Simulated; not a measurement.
Input file:

```
crystal:
  lattice:
    - [7.700393, 0.0, 0.0]
    - [2.566798, 4.445824, 0.0]
    - [0.0, 0.0, 25.287344]
  atoms:
    - { symbol: Cu, position: [0.0, 0.0, 0.019773] }
    - { symbol: Cu, position: [0.333333, 0.0, 0.019773] }
    - { symbol: Cu, position: [0.666667, 0.0, 0.019773] }
    - { symbol: Cu, position: [0.0, 0.5, 0.019773] }
    - { symbol: Cu, position: [0.333333, 0.5, 0.019773] }
    - { symbol: Cu, position: [0.666667, 0.5, 0.019773] }
    - { symbol: Cu, position: [0.111111, 0.166667, 0.102651] }
    - { symbol: Cu, position: [0.444444, 0.166667, 0.102651] }
    - { symbol: Cu, position: [0.777778, 0.166667, 0.102651] }
    - { symbol: Cu, position: [0.111111, 0.666667, 0.102651] }
    - { symbol: Cu, position: [0.444444, 0.666667, 0.102651] }
    - { symbol: Cu, position: [0.777778, 0.666667, 0.102651] }
    - { symbol: Cu, position: [-0.111111, 0.333333, 0.18553] }
    - { symbol: Cu, position: [0.222222, 0.333333, 0.18553] }
    - { symbol: Cu, position: [0.555556, 0.333333, 0.18553] }
    - { symbol: Cu, position: [-0.111111, 0.833333, 0.18553] }
    - { symbol: Cu, position: [0.222222, 0.833333, 0.18553] }
    - { symbol: Cu, position: [0.555556, 0.833333, 0.18553] }
    - { symbol: Cu, position: [0.0, 0.0, 0.268409] }
    - { symbol: Cu, position: [0.333333, 0.0, 0.268409] }
    - { symbol: Cu, position: [0.666667, 0.0, 0.268409] }
    - { symbol: Cu, position: [0.0, 0.5, 0.268409] }
    - { symbol: Cu, position: [0.333333, 0.5, 0.268409] }
    - { symbol: Cu, position: [0.666667, 0.5, 0.268409] }
    - { symbol: C, position: [0.166667, 0.0, 0.370436] }
    - { symbol: O, position: [0.311715, 0.0, 0.346951] }
    - { symbol: O, position: [0.021618, 0.0, 0.346951] }
    - { symbol: C, position: [0.166667, 0.0, 0.43015] }
    - { symbol: H, position: [0.012614, 0.118906, 0.444538] }
    - { symbol: H, position: [0.241449, -0.231078, 0.444538] }
    - { symbol: H, position: [0.245936, 0.112175, 0.444538] }
scf:
  occupations: { method: gaussian, width: 0.1 }
output:
  forces: true
  write_density: true
  write_potential: true
  elf: true
  volumetric_format: npy
hamiltonian:
  xc: pbe
relax:
  f_tol: 0.02
  max_steps: 90
  constraints: [{ sites: [0, 1, 2, 3, 4, 5, 6, 7, 8, 9, 10, 11] }]
kpoints:
  mp_grid: { grid: [4, 6, 1] }
```

Launched as:

```sh
dft run input.yaml --threads 8 --pin off --max-ram 16384MiB --backend cpu --events-out ev --progress --plain --runs-dir out
```

The fields are those of the relaxed geometry.

Computed without spin polarisation.

All numbers below come from DFT PBE, scalar-relativistic, plane waves, PAW.

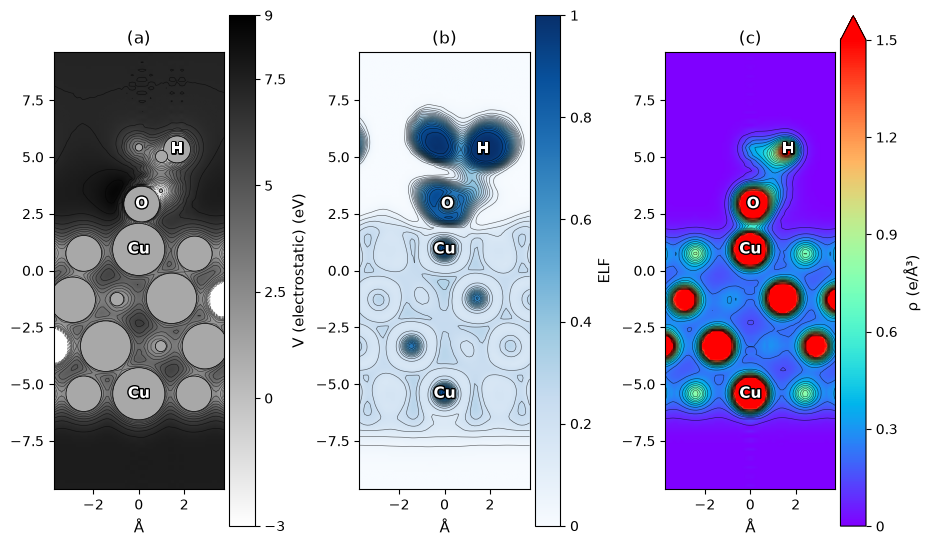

Cu24H3C2O2 (slab). (a) electrostatic potential (local pseudopotential plus Hartree) felt by an electron; (b) electron localisation function; (c) valence pseudo-density on the (110) plane of the calculation cell, a cut from vacuum to vacuum. Grey discs cover the atomic cores in the potential map.

The density is the valence pseudo-density of a PAW calculation; it isn't the true density close to the nuclei.

> What do the fields say about this system?

The plane passes through Cu, O and H nuclei. Atoms just off the plane (Cu, 0.3 Å away and C, 0.8 Å away) can leave unmarked features too. Cu–O (2.00 Å): ρ is about 0.56 e/Å³ halfway; the ELF peaks at about 0.85 in the valence shell of O, 0.6 Å from its nucleus, and is about 0.15 at the midpoint; no shared electron pair shows on this line. The density dies away to nearly zero in the vacuum. The features right at Cu lie inside the PAW spheres, where the map follows smoothed inner orbitals and isn't to be read closely.
